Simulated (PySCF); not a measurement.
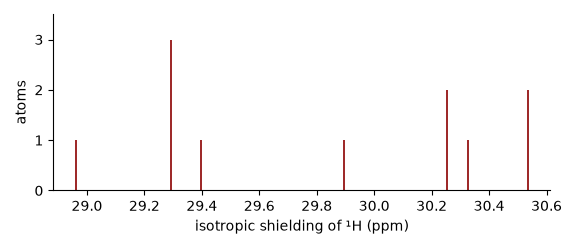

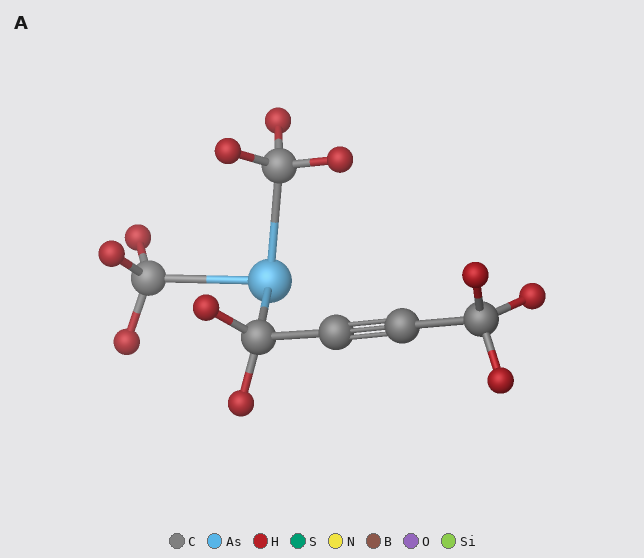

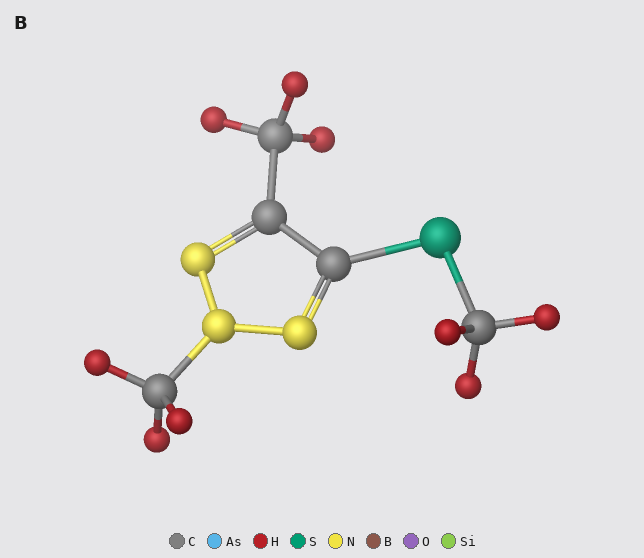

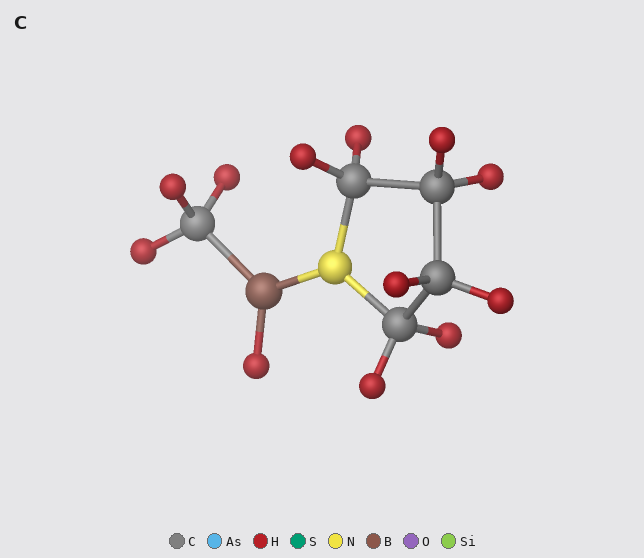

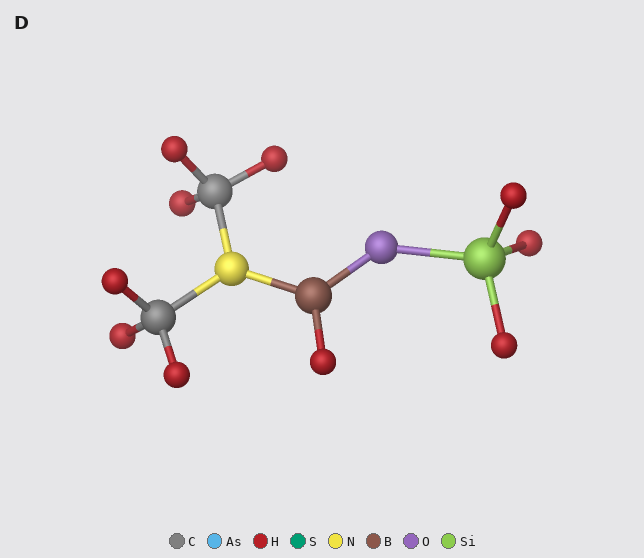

The sticks are computed shieldings of one of the molecules, for one fixed geometry (PBE0-D3(BJ)/def2-SVP) without averaging over rotations. Low shielding means a high chemical shift. Method: GIAO PBE0/pcSseg-1 NMR shielding, non-relativistic, IEF-PCM dichloromethane (PySCF 2.14.0).

Which molecule gives this pattern?

Answer. A, `CC#CC[As](C)C`. Its 11 H atoms give lines at 28.96, 29.29 (3 atoms), 29.40, 29.90, 30.25 (2 atoms), 30.32, 30.53 (2 atoms) ppm.

Run times: 4 timed runs behind this (PBE0/pcSseg-1 NMR shielding; inputs of 16 to 19 atoms) took 17 to 40 s of wall time each, on one thread of Arm Neoverse V2. The hosts were shared, so the times are rough.
